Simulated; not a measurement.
# interstitial N in W: molecular dynamics

Aim: see whether the interstitial stays in its void or moves on. The start is relaxed first. Runs: 200 steps of 1.5 fs at constant energy, with velocities drawn for 3000 K; 300 steps of 1.5 fs at constant energy, with velocities drawn for 2100 K. The host cell (bcc) has 16 atoms; the extra atom is the last.

Program: an electronic-structure code. Level of theory: DFT LDA, plane waves, PAW, scalar-relativistic, no spin polarisation. These are calculated values, not measurements.

**1. Starting point**

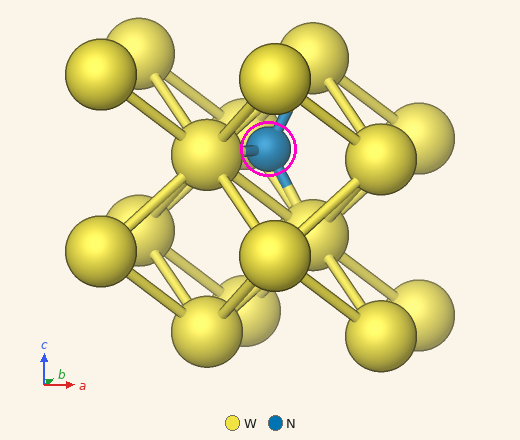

The starting structure, seen slightly off an axis (tungsten yellow, nitrogen blue). Each atom of the cell is drawn once, at one copy chosen for all pictures, so bonds across the cell's faces may be missing. Ringed: N17.

The coordinates stand in the first input below.

**2. Relaxing the start**

The input, input.yaml:

```yaml
accuracy: low
crystal:
  lattice:
    - [6.32, 0.0, 0.0]
    - [0.0, 6.32, 0.0]
    - [0.0, 0.0, 6.32]
  atoms:
    - { symbol: W, position: [0.0, 0.0, 0.0] }
    - { symbol: W, position: [0.5, 0.0, 0.0] }
    - { symbol: W, position: [0.0, 0.5, 0.0] }
    - { symbol: W, position: [0.0, 0.0, 0.5] }
    - { symbol: W, position: [0.25, 0.25, 0.25] }
    - { symbol: W, position: [0.5, 0.5, 0.0] }
    - { symbol: W, position: [0.5, 0.0, 0.5] }
    - { symbol: W, position: [0.75, 0.25, 0.25] }
    - { symbol: W, position: [0.0, 0.5, 0.5] }
    - { symbol: W, position: [0.25, 0.75, 0.25] }
    - { symbol: W, position: [0.25, 0.25, 0.75] }
    - { symbol: W, position: [0.5, 0.5, 0.5] }
    - { symbol: W, position: [0.75, 0.75, 0.25] }
    - { symbol: W, position: [0.75, 0.25, 0.75] }
    - { symbol: W, position: [0.25, 0.75, 0.75] }
    - { symbol: W, position: [0.75, 0.75, 0.75] }
    - { symbol: "N", position: [0.1220363, 0.2489438, -0.0098674] }
basis:
  ecutwfc: 420.0
kpoints:
  mp_grid: { grid: [3, 3, 3] }
hamiltonian:
  xc: lda
scf:
  occupations: { method: fermi_dirac, width: 0.15 }
  lower_state_search: "off"
relax:
  f_tol: 0.08
  max_steps: 25
  adjacent_minimum: "off"
```

The run is started by

```console
dft run input.yaml --threads 4 --pin off --max-ram 10240MiB --backend cpu --events-out ev --progress --plain --runs-dir out
```

Log, shortened:

```text
Warning: RAYON_NUM_THREADS=4 ignored (pool sized by the plan → 4); use --threads N
band count auto-derived: 141 (N_el = 229.0; filled up to band 115; 138 by the electrons, moments and atoms)
[...]
Pseudopotentials: kind: paw
Pseudopotential: W, paw, valence charge 14, recommended cutoff 420 eV (normal), W.paw
Pseudopotential: N, paw, valence charge 5, recommended cutoff 420 eV (normal), N.paw
Functional definition: SPW92
[...]
Crystal: 17 atoms, lattice volume = 252.436 Å³
Basis set: ecut = 420 eV, 4945 PW (Γ)
Bands: 141, of which v1, the nominal top of the filled ones, is band 115 counted from 1 (114 counted from 0)
Symmetry: 1 space group operations
Space group: P1 (ITA 1), of the structure as read, at distance tolerance 6.3e-5 Å
[...]
relax step   1: F+E_penalty+E_count = -162447.35111379 eV  Δ(F+E_penalty+E_count) = +0.000e0 eV  max|allowed force component| = 9.265e0 eV/Å  Δτ_max = 0.0000 Å  (6 SCF iters, dr2 threshold 1.00e-4 eV, accepted)
[...]
relax step   4: F+E_penalty+E_count = -162450.02870139 eV  Δ(F+E_penalty+E_count) = -7.312e-2 eV  max|allowed force component| = 7.289e-1 eV/Å  Δτ_max = 0.1596 Å  (6 SCF iters, dr2 threshold 4.44e-5 eV, accepted)
[...]
relax step   5: F+E_penalty+E_count = -162450.19779744 eV  Δ(F+E_penalty+E_count) = -1.691e-1 eV  max|allowed force component| = 9.472e-1 eV/Å  Δτ_max = 0.2000 Å  (6 SCF iters, dr2 threshold 6.07e-5 eV, accepted)
SCF iter   1: F=—  HF=-162450.467641 eV  |F-HF|=—  |Δ(HF+E_count)|=         —  Δρ=9.40e-3  dr2=4.01e-1  ethr=1.64e-3  ⟨swp⟩=5.3  Hψ=4272  notcnv=0
```

**3. The output, continued: start relaxed**

The log, continued:

```text
preconditioner: auto → Kerker (q_TF=auto, 2.684 Å⁻¹)  [metal: Δε(μ)=0.006 eV  Ē_g=5.845 eV  σ=0.150 eV  W_gap=0.01  n_scr=80 (ndim 8)  ℏωp=23.5 eV  f_vac=0.000  D(μ)=9.32/eV (n_scr^D=80)]
SCF iter   2: F=—  HF=-162450.418843 eV  |F-HF|=—  |Δ(HF+E_count)|=   4.88e-2  Δρ=5.30e-3  dr2=1.39e-1  ethr=1.75e-4  ⟨swp⟩=1.1  Hψ=2284  notcnv=0
SCF iter   3: F=—  HF=-162450.392759 eV  |F-HF|=—  |Δ(HF+E_count)|=   2.61e-2  Δρ=7.19e-4  dr2=2.88e-3  ethr=6.05e-5  ⟨swp⟩=2.0  Hψ=2686  notcnv=0
SCF iter   4: F=—  HF=-162450.392000 eV  |F-HF|=—  |Δ(HF+E_count)|=   7.59e-4  Δρ=2.34e-4  dr2=1.94e-4  ethr=1.26e-6  ⟨swp⟩=2.0  Hψ=2697  notcnv=0
iter 5 did not close the SCF: its close was put off for the readings that it lacked (scf_convergence_deferred on its scf_iter line)
SCF iter   5: F=-162450.391946 eV  HF=-162450.391951 eV  |F-HF|=5.06e-6  |Δ(HF+E_count)|=   4.89e-5  Δρ=4.49e-5  dr2=7.11e-6  ethr=8.48e-8  ⟨swp⟩=2.0  Hψ=2777  notcnv=0
SCF iter   6: F=-162450.391949 eV  HF=-162450.391950 eV  |F-HF|=1.96e-7  |Δ(HF+E_count)|=   1.48e-6  Δρ=7.41e-6  dr2=2.60e-7  ethr=3.10e-9  ⟨swp⟩=2.0  Hψ=5186  notcnv=0
SCF 6 converged in 6 iterations: F = -162450.391949 eV  dr2 = 2.60e-7
relax step   6: F+E_penalty+E_count = -162450.39194950 eV  Δ(F+E_penalty+E_count) = -1.942e-1 eV  max|allowed force component| = 7.962e-1 eV/Å  Δτ_max = 0.1905 Å  (6 SCF iters, dr2 threshold 1.00e-4 eV, accepted)
SCF iter   1: F=—  HF=-162450.646675 eV  |F-HF|=—  |Δ(HF+E_count)|=         —  Δρ=1.03e-2  dr2=5.81e-1  ethr=2.14e-3  ⟨swp⟩=6.1  Hψ=4575  notcnv=0
preconditioner: auto → Kerker (q_TF=auto, 2.684 Å⁻¹)  [metal: Δε(μ)=0.051 eV  Ē_g=5.873 eV  σ=0.150 eV  W_gap=0.09  n_scr=80 (ndim 8)  ℏωp=23.5 eV  f_vac=0.000  D(μ)=8.74/eV (n_scr^D=80)]
SCF iter   2: F=—  HF=-162450.589367 eV  |F-HF|=—  |Δ(HF+E_count)|=   5.73e-2  Δρ=5.97e-3  dr2=2.18e-1  ethr=2.54e-4  ⟨swp⟩=1.0  Hψ=2282  notcnv=0
SCF iter   3: F=—  HF=-162450.554692 eV  |F-HF|=—  |Δ(HF+E_count)|=   3.47e-2  Δρ=7.65e-4  dr2=2.55e-3  ethr=9.53e-5  ⟨swp⟩=2.0  Hψ=2687  notcnv=0
SCF iter   4: F=—  HF=-162450.553883 eV  |F-HF|=—  |Δ(HF+E_count)|=   8.09e-4  Δρ=1.70e-4  dr2=1.85e-4  ethr=1.11e-6  ⟨swp⟩=2.0  Hψ=2697  notcnv=0
iter 5 did not close the SCF: its close was put off for the readings that it lacked (scf_convergence_deferred on its scf_iter line)
SCF iter   5: F=-162450.553842 eV  HF=-162450.553847 eV  |F-HF|=4.73e-6  |Δ(HF+E_count)|=   3.65e-5  Δρ=4.74e-5  dr2=6.59e-6  ethr=8.07e-8  ⟨swp⟩=2.0  Hψ=2802  notcnv=0
SCF iter   6: F=-162450.553845 eV  HF=-162450.553845 eV  |F-HF|=1.63e-7  |Δ(HF+E_count)|=   1.46e-6  Δρ=9.12e-6  dr2=2.39e-7  ethr=2.88e-9  ⟨swp⟩=2.0  Hψ=5281  notcnv=0
SCF 7 converged in 6 iterations: F = -162450.553845 eV  dr2 = 2.39e-7
relax step   7: F+E_penalty+E_count = -162450.55384533 eV  Δ(F+E_penalty+E_count) = -1.619e-1 eV  max|allowed force component| = 9.263e-1 eV/Å  Δτ_max = 0.2000 Å  (6 SCF iters, dr2 threshold 1.00e-4 eV, accepted)
SCF iter   1: F=—  HF=-162450.576840 eV  |F-HF|=—  |Δ(HF+E_count)|=         —  Δρ=2.03e-3  dr2=1.40e-2  ethr=4.17e-5  ⟨swp⟩=2.5  Hψ=4197  notcnv=0
preconditioner: auto → Kerker (q_TF=auto, 2.684 Å⁻¹)  [metal: Δε(μ)=0.057 eV  Ē_g=5.863 eV  σ=0.150 eV  W_gap=0.10  n_scr=80 (ndim 8)  ℏωp=23.5 eV  f_vac=0.000  D(μ)=8.64/eV (n_scr^D=80)]
SCF iter   2: F=—  HF=-162450.574647 eV  |F-HF|=—  |Δ(HF+E_count)|=   2.19e-3  Δρ=1.01e-3  dr2=4.17e-3  ethr=6.13e-6  ⟨swp⟩=2.0  Hψ=2421  notcnv=0
SCF iter   3: F=—  HF=-162450.573660 eV  |F-HF|=—  |Δ(HF+E_count)|=   9.87e-4  Δρ=1.58e-4  dr2=1.63e-4  ethr=1.82e-6  ⟨swp⟩=2.0  Hψ=2688  notcnv=0
iter 4 did not close the SCF: its close was put off for the readings that it lacked (scf_convergence_deferred on its scf_iter line)
SCF iter   4: F=-162450.573612 eV  HF=-162450.573616 eV  |F-HF|=4.52e-6  |Δ(HF+E_count)|=   4.34e-5  Δρ=3.86e-5  dr2=5.85e-6  ethr=7.14e-8  ⟨swp⟩=2.0  Hψ=2707  notcnv=0
iter 5 did not close the SCF: its close was put off for the readings that it lacked (scf_convergence_deferred on its scf_iter line)
SCF iter   5: F=-162450.573615 eV  HF=-162450.573615 eV  |F-HF|=1.35e-7  |Δ(HF+E_count)|=   1.21e-6  Δρ=5.52e-6  dr2=1.69e-7  ethr=2.55e-9  ⟨swp⟩=2.0  Hψ=2792  notcnv=0
SCF iter   6: F=-162450.573615 eV  HF=-162450.573615 eV  |F-HF|=4.05e-9  |Δ(HF+E_count)|=   2.72e-8  Δρ=1.00e-6  dr2=5.00e-9  ethr=7.39e-11  ⟨swp⟩=1.0  Hψ=5384  notcnv=0
SCF 8 converged in 6 iterations: F = -162450.573615 eV  dr2 = 5.00e-9
relax step   8: F+E_penalty+E_count = -162450.57361524 eV  Δ(F+E_penalty+E_count) = -1.977e-2 eV  max|allowed force component| = 4.239e-2 eV/Å  Δτ_max = 0.0181 Å  (6 SCF iters, dr2 threshold 1.00e-4 eV, accepted)
iter 1 solved again at ethr=2.21e-12 eV; its pass at ethr=3.10e-3 eV (dr2=5.07e-9 eV) is discarded
SCF iter   1: F=—  HF=-162450.573615 eV  |F-HF|=—  |Δ(HF+E_count)|=         —  Δρ=1.01e-6  dr2=5.09e-9  ethr=2.21e-12  ⟨swp⟩=2.2  Hψ=5981  notcnv=0
preconditioner: auto → Kerker (q_TF=auto, 2.684 Å⁻¹)  [metal: Δε(μ)=0.058 eV  Ē_g=5.866 eV  σ=0.150 eV  W_gap=0.10  n_scr=80 (ndim 8)  ℏωp=23.5 eV  f_vac=0.000  D(μ)=8.64/eV (n_scr^D=80)]
iter 2 did not close the SCF: its close was put off for the readings that it lacked (scf_convergence_deferred on its scf_iter line)
SCF iter   2: F=-162450.573615 eV  HF=-162450.573615 eV  |F-HF|=1.98e-9  |Δ(HF+E_count)|=  6.11e-10  Δρ=6.36e-7  dr2=2.42e-9  ethr=2.21e-12  ⟨swp⟩=1.0  Hψ=1974  notcnv=0
iter 3 did not close the SCF: its close was put off for the readings that it lacked (scf_convergence_deferred on its scf_iter line)
SCF iter   3: F=-162450.573615 eV  HF=-162450.573615 eV  |F-HF|=5.82e-11  |Δ(HF+E_count)|=  4.66e-10  Δρ=8.06e-8  dr2=2.35e-11  ethr=1.06e-12  ⟨swp⟩=2.0  Hψ=2669  notcnv=0
iter 4 did not close the SCF: its close was put off for the readings that it lacked (scf_convergence_deferred on its scf_iter line)
SCF iter   4: F=-162450.573615 eV  HF=-162450.573615 eV  |F-HF|=2.91e-11  |Δ(HF+E_count)|=  2.91e-11  Δρ=2.27e-8  dr2=1.25e-12  ethr=1.00e-12  ⟨swp⟩=1.0  Hψ=1974  notcnv=0
iter 5 did not close the SCF: its close was put off for the readings that it lacked (scf_convergence_deferred on its scf_iter line)
SCF iter   5: F=-162450.573615 eV  HF=-162450.573615 eV  |F-HF|=2.91e-11  |Δ(HF+E_count)|=    0.00e0  Δρ=6.87e-9  dr2=2.27e-13  ethr=1.00e-12  ⟨swp⟩=1.0  Hψ=1974  notcnv=0
SCF iter   6: F=-162450.573615 eV  HF=-162450.573615 eV  |F-HF|=0.00e0  |Δ(HF+E_count)|=  5.82e-11  Δρ=1.89e-9  dr2=9.63e-15  ethr=1.00e-12  ⟨swp⟩=1.0  Hψ=4004  notcnv=0
SCF 9 converged in 6 iterations: F = -162450.573615 eV  dr2 = 9.63e-15
relax step   9: F+E_penalty+E_count = -162450.57361524 eV  Δ(F+E_penalty+E_count) = -3.027e-9 eV  max|allowed force component| = 4.240e-2 eV/Å  Δτ_max = 0.0000 Å  (6 SCF iters, accepted)
SCF converged after 6 iterations
Free energy (F): -162450.573615 eV
Harris-Foulkes:  -162450.573615 eV  (|F-HF|=0.00e0)
Internal energy: -162449.924145 eV  (E = F + TS)
E sigma→0 (E₀):  -162450.248880 eV
Entropy (-TS):   -0.649470 eV (-38.204 meV/atom)
Fermi energy:    22.871752 eV
--- Per-component energies (eV) ---
  E_band       = -1214.934694
  E_kinetic    = 7371.630958
  E_local      = -9639.800111  (includes V_loc(G=0)·N_el)
  E_nonlocal   = 151.945067
  E_hartree    = 3460.071412
  E_xc         = -4311.000197
  E_vxc        = -3912.898944  (∫ρ·V_xc dr)
  E_paw        = -133075.206592  (= ΣΔE_a)
  E_vpaw       = -2105.953632  (= ΣTr[D̂ρ^β])
  E_aug_tail   = -0.000855  (compensation charges beyond the density's cutoff)
  E_ewald      = -26412.174317
  E_core_change = 4.610491  (= ΣΔE_core)
  E_smearing   = -0.649470  (= −TS)
  E_closure    = -0.000000  (closes the sum)
  Σ components = -162450.573615   (vs F -162450.573615, Δ=0.00e0)
--- Forces (eV/Å), atoms counted from 1 ---
  atom   1  W      0.00081008     0.03667150    -0.00463874
  atom   2  W     -0.00492674     0.01112610     0.00167338
  atom   3  W      0.00641562    -0.04240171    -0.00609284
  atom   4  W     -0.00288127     0.00588713     0.00119180
  atom   5  W      0.01985206     0.00164246     0.02153356
  atom   6  W     -0.00380055    -0.01249834     0.00154052
  atom   7  W     -0.00348711    -0.02039666    -0.00073115
  atom   8  W     -0.00951167    -0.00103689     0.00695329
  atom   9  W     -0.00285692    -0.00713142     0.00088106
  atom  10  W     -0.00821590    -0.00198614     0.00234901
  atom  11  W      0.01269777     0.00269347    -0.00849105
  atom  12  W     -0.00281581     0.02099106    -0.00058145
  atom  13  W      0.00817349    -0.00013006    -0.00954673
  atom  14  W     -0.02179334    -0.00042468    -0.02015502
  atom  15  W     -0.00146111    -0.00190950     0.00158728
  atom  16  W      0.00095076    -0.00142025     0.01371293
  atom  17  N      0.01285346     0.01032930    -0.00118635
  max |Σ_I F_I| component: 5.37e-6 eV/Å
--- Relaxed structure (9 steps of the walk, 9 accepted, 0 SCFs on fresh bases) ---
  F+E_penalty+E_count = -162450.57361524 eV   max|allowed force component| = 4.240e-2 eV/Å
  atoms:
    - { symbol: W, position: [0.007155082388618199, -0.04566638656880248, -0.000501273184265932] }
    - { symbol: W, position: [0.5072289970918439, -0.002043950384123078, -0.0006167066547069026] }
    - { symbol: W, position: [0.007087233347658341, 0.5455041592799348, -0.0004855377667763231] }
    - { symbol: W, position: [0.0072511278396036015, -0.002002452459895016, 0.4994007901692703] }
    - { symbol: W, position: [0.2561525400014221, 0.24992838469017276, 0.24830263766874194] }
    - { symbol: W, position: [0.507205036714692, 0.5019439243359342, -0.0006168845394788053] }
    - { symbol: W, position: [0.5072026766088092, 0.005907331795082349, 0.49943369706251584] }
    - { symbol: W, position: [0.7580386599646793, 0.24994944945910846, 0.24858530638497325] }
    - { symbol: W, position: [0.007251111081690768, 0.5019006969749793, 0.4994077464151197] }
    - { symbol: W, position: [0.26599281677077896, 0.7499465427900364, 0.25808186892274776] }
    - { symbol: W, position: [0.2562641149329178, 0.24991734023592668, 0.7502919748186835] }
    - { symbol: W, position: [0.5071928842682176, 0.4939764132581653, 0.4994343869020512] }
    - { symbol: W, position: [0.7484247563333043, 0.7499488900083686, 0.2582078863917628] }
    - { symbol: W, position: [0.7582660837797112, 0.24994724544335076, 0.7504588512405376] }
    - { symbol: W, position: [0.26589992382268585, 0.7499398437782726, 0.7407096103752978] }
    - { symbol: W, position: [0.7485309739735583, 0.7499565433001456, 0.7405884952733546] }
    - { symbol: N, position: [0.006892281079807987, 0.24988982406334231, -0.000550249479828388] }
```

Wall time 66 s (4 threads of Intel Xeon Platinum 8488C (Sapphire Rapids), shared host); peak memory 1.2 GiB.

The steps of the relaxation:

```csv
step,energy from step 1 (eV/cell),largest force component (eV/Å)
1,0.0000,9.2649
2,-1.5099,2.4032
3,-2.6045,0.8122
4,-2.6776,0.7289
5,-2.8467,0.9472
6,-3.0408,0.7962
7,-3.2027,0.9263
8,-3.2225,0.0424
9,-3.2225,0.0424
```

Step 1 is the start. Step 9 solves the same geometry again.

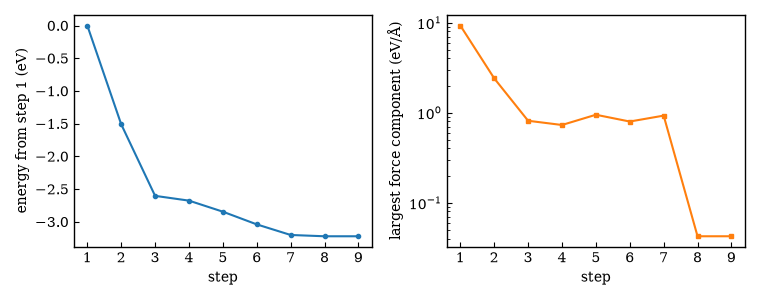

Energy and largest force along the relaxation.

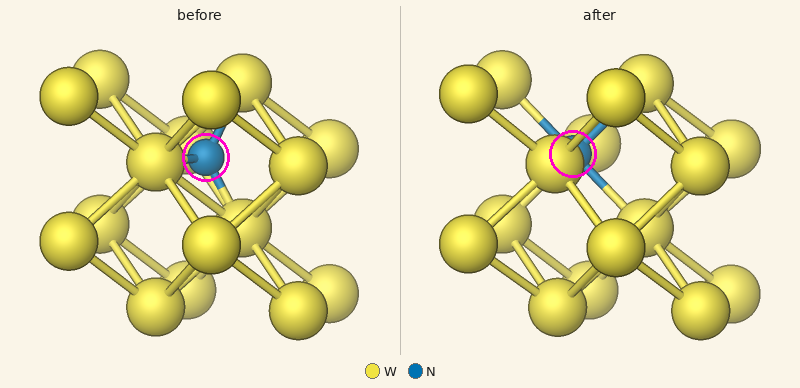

The structure before (left) and after (right), drawn at the same scale. Each atom of the cell is drawn once, at one copy chosen for all pictures, so bonds across the cell's faces may be missing.

The atom that moved most is N17, by 0.73 Å.

**4. Run 1**

200 steps of 1.5 fs at constant energy, with velocities drawn for 3000 K, from the relaxed start.

The input, input.yaml:

```yaml
accuracy: low
crystal:
  lattice:
    - [6.32, 0.0, 0.0]
    - [0.0, 6.32, 0.0]
    - [0.0, 0.0, 6.32]
  atoms:
    - { symbol: W, position: [0.00715508, -0.04566639, -0.00050127] }
    - { symbol: W, position: [0.507229, -0.00204395, -0.00061671] }
    - { symbol: W, position: [0.00708723, 0.54550416, -0.00048554] }
    - { symbol: W, position: [0.00725113, -0.00200245, 0.49940079] }
    - { symbol: W, position: [0.25615254, 0.24992838, 0.24830264] }
    - { symbol: W, position: [0.50720504, 0.50194392, -0.00061688] }
    - { symbol: W, position: [0.50720268, 0.00590733, 0.4994337] }
    - { symbol: W, position: [0.75803866, 0.24994945, 0.24858531] }
    - { symbol: W, position: [0.00725111, 0.5019007, 0.49940775] }
    - { symbol: W, position: [0.26599282, 0.74994654, 0.25808187] }
    - { symbol: W, position: [0.25626411, 0.24991734, 0.75029197] }
    - { symbol: W, position: [0.50719288, 0.49397641, 0.49943439] }
    - { symbol: W, position: [0.74842476, 0.74994889, 0.25820789] }
    - { symbol: W, position: [0.75826608, 0.24994725, 0.75045885] }
    - { symbol: W, position: [0.26589992, 0.74993984, 0.74070961] }
    - { symbol: W, position: [0.74853097, 0.74995654, 0.7405885] }
    - { symbol: "N", position: [0.00689228, 0.24988982, -0.00055025] }
basis:
  ecutwfc: 420.0
kpoints:
  mp_grid: { grid: [3, 3, 3] }
hamiltonian:
  xc: lda
scf:
  occupations: { method: fermi_dirac, width: 0.15 }
  lower_state_search: "off"
md:
  timestep: 1.5
  n_steps: 200
  ensemble: nve
  temperature: 3000.0
  initial_velocities: maxwell_boltzmann
  seed: 842604
```

The run is started by

```console
dft run input.yaml --threads 4 --pin off --max-ram 10240MiB --backend cpu --events-out ev --progress --plain --runs-dir out
```

Log, shortened:

```text
Warning: md: disabling space-group detection — thermal motion breaks the input geometry's symmetry, so no spatial operation reduces the k-mesh or symmetrises the density; time reversal is kept, so that k and −k are solved as one point where they differ and the mesh holds both, and exact [...]
Warning: RAYON_NUM_THREADS=4 ignored (pool sized by the plan → 4); use --threads N
band count auto-derived: 141 (N_el = 229.0; filled up to band 115; 138 by the electrons, moments and atoms)
[...]
[... 2 set-up lines as earlier in the session ...]
[...]
md step    20: t =    30.00 fs  T =  1219.1 K  F+E_penalty+E_count = -162446.88736664 eV  E_kin = 2.521339 eV  conserved = -162444.36602798 eV  (6 SCF iters)
[...]
md step    30: t =    45.00 fs  T =   750.6 K  F+E_penalty+E_count = -162445.91876371 eV  E_kin = 1.552412 eV  conserved = -162444.36635122 eV  (6 SCF iters)
[...]
md step    39: t =    58.50 fs  T =   719.6 K  F+E_penalty+E_count = -162445.85502871 eV  E_kin = 1.488190 eV  conserved = -162444.36683918 eV  (2 SCF iters)
md step    40: t =    60.00 fs  T =   722.2 K  F+E_penalty+E_count = -162445.86046913 eV  E_kin = 1.493639 eV  conserved = -162444.36682972 eV  (6 SCF iters)
```

**5. The log goes on: dynamics from the start**

The log, continued, shortened:

```text
md step    41: t =    61.50 fs  T =   725.5 K  F+E_penalty+E_count = -162445.86722187 eV  E_kin = 1.500415 eV  conserved = -162444.36680671 eV  (3 SCF iters)
[...]
md step    60: t =    90.00 fs  T =  1326.5 K  F+E_penalty+E_count = -162447.11004197 eV  E_kin = 2.743402 eV  conserved = -162444.36664018 eV  (6 SCF iters)
[...]
  atom   4  W      1.52362727     0.25857860    -1.70435249
  atom   5  W     -1.21376298     1.20530220    -0.69471873
  atom   6  W     -0.61048255    -1.37325292     0.81386234
  atom   7  W     -0.89189941     3.21944822     0.83194956
  atom   8  W      0.21405638    -1.01939165    -1.85046132
[...]
--- MD trajectory: 200 steps, t = 0.0 → 300.0 fs ---
  final state: T = 1187.7 K   F+E_penalty+E_count = -162446.82273309 eV   E_kin = 2.456387 eV
  conserved energy: peak-to-peak 3.329e-3 eV (1.958e-4 eV/atom) over 300.0 fs
```

Run time: 18 min. Hardware: 4 threads of Intel Xeon Platinum 8488C (Sapphire Rapids), shared host; peak memory 1.5 GiB.

[end of part 1 of 3]
